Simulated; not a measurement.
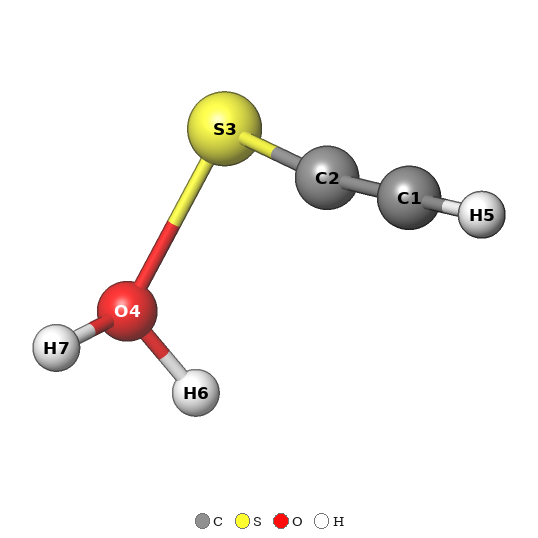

The species has charge +1 and is a spin singlet. The geometry was computed by an optimisation with PBE0-D4/def2-TZVP. No frequency run is at hand to confirm it as a minimum.

Give these bond angles: C2–C1–H5, C1–C2–S3, C2–S3–O4, S3–O4–H6, H6–O4–H7.

| angle | degrees |
| --- | --- |
| C2–C1–H5 | 179.6 |
| C1–C2–S3 | 172.8 |
| C2–S3–O4 | 101.9 |
| S3–O4–H6 | 114.4 |
| H6–O4–H7 | 111.2 |

The PBE0-D4/def2-TZVP run behind this (7 atoms in its input) took 47 s of wall time on 2 threads of Intel Xeon Platinum 8175M. The host was shared, and the program was a development build.
